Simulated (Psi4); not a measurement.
# Frequency calculation, with input and output: C$_{2}$H$_{3}$Al

System: C$_{2}$H$_{3}$Al, SMILES C#[C][AlH2].
Method: HF/def2-SVP, RHF (Psi4 1.11).

The geometry was optimised with hf/def2-SVP.

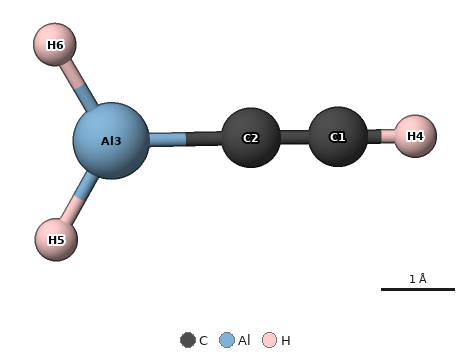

**Figure 1.** The structure as given in the input (ball-and-stick view, seen at a tilt; atoms are numbered from 1 in the order of the input). Sticks mark near contacts.

Summary

| quantity | value |
| --- | --- |
| outcome | converged |
| total energy | −319.200061 hartree |
| basis functions | 61 |
| HOMO | −10.78 eV |
| LUMO | 1.04 eV |
| dipole moment | 0.60 D |
| hardware | 1 thread of Intel Xeon @ 2.90GHz (Ice Lake), 64 GiB of memory available, shared host |
| wall time | 25 s |
| peak memory | 0.27 GiB |

Input file (run.py)
```python
import numpy as np
from ase.calculators.psi4 import Psi4
from ase.io import read
from ase.vibrations import Vibrations

a = read('c2h3al.xyz')
calc = Psi4(atoms=a, method='scf', basis='def2-SVP', memory='1600MB', num_threads=1, charge=0, multiplicity=1, label='psi4-calc', reference='rhf')
a.calc = calc

vib = Vibrations(a, delta=0.02)
vib.run()
vib.summary()
```

File c2h3al.xyz
```
6
C2H3Al
C     -0.776742    -1.641043    -0.318445
C     -0.259065    -0.574434    -0.110621
Al     0.600178     1.120734     0.203153
H     -1.232086    -2.587542    -0.506117
H      1.404078     1.804451    -0.965515
H      0.483875     1.792293     1.622305
```

Launch command:
```bash
python run.py
```

Log
```
gradient() will perform analytic gradient computation.

   => Loading Basis Set <=

    Name: DEF2-SVP
    Role: ORBITAL
    Keyword: BASIS

         ---------------------------------------------------------
                                   SCF
                              RHF Reference
                        1 Threads,   1525 MiB Core
         ---------------------------------------------------------

  ==> Geometry <==

    Molecular point group: c1
    Full point group: C1

    Geometry (in Angstrom), charge = 0, multiplicity = 1:

       Center              X                  Y                   Z               Mass
    ------------   -----------------  -----------------  -----------------  -----------------
         C           -0.858679596440    -1.727525760163    -0.327788521737    12.000000000000
         C           -0.341002596440    -0.660916760163    -0.119964521737    12.000000000000
         AL           0.518240403560     1.034251239837     0.193809478263    26.981538530000
         H           -1.314023596440    -2.674024760163    -0.515460521737     1.007825032230
         H            1.322140403560     1.717968239837    -0.974858521737     1.007825032230
         H            0.401937403560     1.705810239837     1.632961478263     1.007825032230

  Running in c1 symmetry.

  Rotational constants: A =      4.37171  B =      0.15797  C =      0.15246 [cm^-1]
  Rotational constants: A = 131060.46703  B =   4735.69306  C =   4570.63963 [MHz]
  Nuclear repulsion =   69.170941566363965

  Charge       = 0
  Multiplicity = 1
  Electrons    = 28
  Nalpha       = 14
  Nbeta        = 14

  ==> Algorithm <==

  SCF Algorithm Type is DF.
  DIIS enabled.
  MOM disabled.
  Fractional occupation disabled.
  Guess Type is SAD.
  Energy threshold   = 1.00e-08
  Density threshold  = 1.00e-08
  Integral threshold = 1.00e-12

  ==> Primary Basis <==

  Basis Set: DEF2-SVP
    Blend: DEF2-SVP
    Number of shells: 29
    Number of basis functions: 61
    Number of Cartesian functions: 64
    Spherical Harmonics?: true
    Max angular momentum: 2

   => Loading Basis Set <=

    Name: (DEF2-SVP AUX)
    Role: JKFIT
    Keyword: DF_BASIS_SCF

  ==> Integral Setup <==

  DFHelper Memory: AOs need 0.011 GiB; user supplied 1.118 GiB.
  SCF_SUBTYPE=INCORE selected. In-core MEM_DF algorithm will be used.
  Using in-core AOs.

  ==> MemDFJK: Density-Fitted J/K Matrices <==

    J tasked:                   Yes
    K tasked:                   Yes
    wK tasked:                   No
    Memory [MiB]:              1144
    Algorithm:                 Core
    Schwarz Cutoff:           1E-12
    Mask sparsity (%):       2.2575
    Fitting Condition:        1E-10

   => Auxiliary Basis Set <=

  Basis Set: (DEF2-SVP AUX)
    Blend: DEF2-UNIVERSAL-JKFIT
    Number of shells: 106
    Number of basis functions: 332
    Number of Cartesian functions: 393
    Spherical Harmonics?: true
    Max angular momentum: 4

  Minimum eigenvalue in the overlap matrix is 8.1312948771E-04.
  Reciprocal condition number of the overlap matrix is 1.9195396123E-04.
    Using symmetric orthogonalization.

  ==> Pre-Iterations <==

  SCF Guess: Superposition of Atomic Densities via on-the-fly atomic UHF (no occupation information).

   -------------------------
    Irrep   Nso     Nmo
   -------------------------
     A         61      61
   -------------------------
    Total      61      61
   -------------------------

  ==> Iterations <==

                           Total Energy        Delta E     RMS |[F,P]|

   @DF-RHF iter SAD:  -318.01190614515690   -3.18012e+02   0.00000e+00
   @DF-RHF iter   1:  -319.15079545456001   -1.13889e+00   4.51319e-03 ADIIS/DIIS
   @DF-RHF iter   2:  -319.19033222081379   -3.95368e-02   2.09947e-03 ADIIS/DIIS
   @DF-RHF iter   3:  -319.19930938799990   -8.97717e-03   5.01832e-04 ADIIS/DIIS
   @DF-RHF iter   4:  -319.19986984339641   -5.60455e-04   1.72066e-04 ADIIS/DIIS
   @DF-RHF iter   5:  -319.19996124733609   -9.14039e-05   2.15411e-05 DIIS
   @DF-RHF iter   6:  -319.19996464034625   -3.39301e-06   7.00816e-06 DIIS
   @DF-RHF iter   7:  -319.19996527603712   -6.35691e-07   3.30686e-06 DIIS
   @DF-RHF iter   8:  -319.19996547147088   -1.95434e-07   7.50220e-07 DIIS
   @DF-RHF iter   9:  -319.19996547890264   -7.43177e-09   1.27012e-07 DIIS
   @DF-RHF iter  10:  -319.19996547902520   -1.22554e-10   1.38222e-08 DIIS
   @DF-RHF iter  11:  -319.19996547902616   -9.66338e-13   3.03659e-09 DIIS
  Energy and wave function converged.

  ==> Post-Iterations <==

    Orbital Energies [Eh]
    ---------------------

    Doubly Occupied:

       1A    -58.465520     2A    -11.243126     3A    -11.210658
       4A     -4.900207     5A     -3.219538     6A     -3.216075
       7A     -3.215780     8A     -1.005158     9A     -0.729666
      10A     -0.609303    11A     -0.487971    12A     -0.443138
      13A     -0.404910    14A     -0.396027

    Virtual:

      15A      0.038052    16A      0.140920    17A      0.149649
      18A      0.159743    19A      0.206634    20A      0.207782
      21A      0.238242    22A      0.276439    23A      0.421267
      24A      0.444973    25A      0.474361    26A      0.477785
      27A      0.586292    28A      0.642862    29A      0.650813
      30A      0.670638    31A      0.698372    32A      0.739433
      33A      0.744343    34A      0.842130    35A      0.858965
      36A      0.914326    37A      0.941616    38A      1.011488
      39A      1.100014    40A      1.156996    41A      1.293973
      42A      1.511487    43A      1.575771    44A      1.594192
      45A      1.789562    46A      1.806706    47A      1.817245
      48A      1.820656    49A      1.856036    50A      1.934946
      51A      2.131739    52A      2.136202    53A      2.222860
      54A      2.253810    55A      2.289797    56A      2.402198
      57A      2.449042    58A      3.049843    59A      3.060217
      60A      3.081142    61A      4.047223

    Final Occupation by Irrep:
              A
    DOCC [    14 ]
    NA   [    14 ]
    NB   [    14 ]

  @DF-RHF Final Energy:  -319.19996547902616

   => Energetics <=

    Nuclear Repulsion Energy =             69.1709415663639646
    One-Electron Energy =                -577.6476596975345501
    Two-Electron Energy =                 189.2767526521443529
    Total Energy =                       -319.1999654790262184

Computation Completed

Properties will be evaluated at   0.000000,   0.000000,   0.000000 [a0]

Properties computed using the SCF density matrix

 Multipole Moments:

 ------------------------------------------------------------------------------------
     Multipole            Electronic (a.u.)      Nuclear  (a.u.)        Total (a.u.)
 ------------------------------------------------------------------------------------

 L = 1.  Multiply by 2.5417464519 to convert [e a0] to [Debye]
 Dipole X            :          0.0032981           -0.0962129           -0.0929148
 Dipole Y            :          0.0455417           -0.2563135           -0.2107719
 Dipole Z            :         -0.0165973           -0.0460198           -0.0626171
 Magnitude           :                                                    0.2387024

 ------------------------------------------------------------------------------------

	total time  =          1 seconds =       0.02 minutes

         ------------------------------------------------------------
                                   SCF GRAD
         ------------------------------------------------------------

  ==> Geometry <==

    Molecular point group: c1
    Full point group: C1

    Geometry (in Angstrom), charge = 0, multiplicity = 1:

       Center              X                  Y                   Z               Mass
    ------------   -----------------  -----------------  -----------------  -----------------
         C           -0.858679596440    -1.727525760163    -0.327788521737    12.000000000000
         C           -0.341002596440    -0.660916760163    -0.119964521737    12.000000000000
         AL           0.518240403560     1.034251239837     0.193809478263    26.981538530000
         H           -1.314023596440    -2.674024760163    -0.515460521737     1.007825032230
         H            1.322140403560     1.717968239837    -0.974858521737     1.007825032230
         H            0.401937403560     1.705810239837     1.632961478263     1.007825032230

  Nuclear repulsion =   69.170941566363965

  ==> Basis Set <==

  Basis Set: DEF2-SVP
    Blend: DEF2-SVP
    Number of shells: 29
    Number of basis functions: 61
    Number of Cartesian functions: 64
    Spherical Harmonics?: true
    Max angular momentum: 2

  ==> DFJKGrad: Density-Fitted SCF Gradients <==

    Gradient:                    1
    J tasked:                  Yes
    K tasked:                  Yes
    wK tasked:                  No
    Integrals threads:           1
    Memory [MiB]:             1144
    Schwarz Cutoff:          1E-12
    Fitting Condition:       1E-10

   => Auxiliary Basis Set <=

  Basis Set: (DEF2-SVP AUX)
    Blend: DEF2-UNIVERSAL-JKFIT
    Number of shells: 106
    Number of basis functions: 332
    Number of Cartesian functions: 393
    Spherical Harmonics?: true
    Max angular momentum: 4

  -Total Gradient:
     Atom            X                  Y                   Z
    ------   -----------------  -----------------  -----------------
       1       -0.000311452865    -0.000351829001     0.000051239625
       2       -0.000146526865     0.000366177986     0.000386481710
       3        0.000405682692    -0.002105750417    -0.004731296211
       4        0.000135374189    -0.000256203930    -0.000231189876
       5        0.000305542757     0.000204592651    -0.000324571644
       6       -0.000388619908     0.002143012713     0.004849336395

	total time  =          0 seconds =       0.00 minutes
```

Standard output
```
---------------------
  #    meV     cm^-1
---------------------
  0    0.0i      0.3i
  1    0.0i      0.1i
  2    0.0i      0.1i
  3    0.9       7.6
  4    2.2      17.4
  5    4.6      36.9
  6   27.0     217.4
  7   28.1     226.4
  8   74.0     596.9
  9   74.3     599.5
 10   83.5     673.6
 11  104.0     839.0
 12  106.0     855.0
 13  108.4     874.7
 14  253.1    2041.4
 15  254.0    2048.5
 16  281.4    2269.9
 17  446.7    3603.2
---------------------
Zero-point energy: 0.924 eV
```

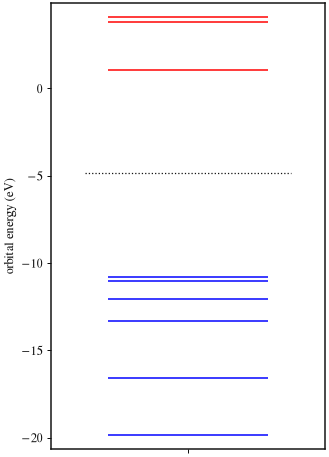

**Figure 2.** Orbital energies near the frontier; the dotted line parts filled from empty levels, and levels within 0.02 eV of each other stand side by side. Highest filled −10.78 eV, lowest empty 1.04 eV, 11.82 eV apart.
